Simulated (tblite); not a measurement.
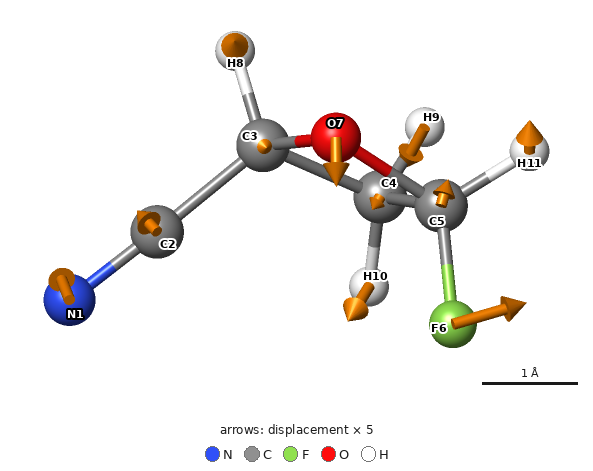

A relaxation of C$_{4}$H$_{4}$FNO. The starting structure is drawn; orange arrows show the displacements, magnified 5 times. The two geometries are superimposed by the best rigid fit.

The picture is a ball-and-stick view, seen from a free direction.

Level of theory: GFN2-xTB geometry optimisation, gas phase (tblite). 

Describe the change and its energy.

Answer. F6 moves most after the best rigid fit: 0.17 Å. Largest moves by element: F 0.17 Å, N 0.14 Å, H 0.13 Å, O 0.11 Å, C 0.08 Å. Near-neighbour distances that change, for instance: C5–O7 1.444 → 1.398 Å, N1–C2 1.170 → 1.142 Å, C5–F6 1.345 → 1.365 Å, C4–C5 1.543 → 1.530 Å. Bond angles that change, for instance: C4–C5–H11 113.0° → 119.2°, F6–C5–H11 112.2° → 106.3°, C2–C3–H8 112.9° → 109.5°. Over 53 geometry steps the energy falls by 0.152 eV.

The GFN2-xTB geometry optimisation behind this (11 atoms in its input) took 0.17 s (wall time) on one thread of Arm Neoverse V2, with a peak memory of 0.18 GiB. The host was shared, so the time is rough.
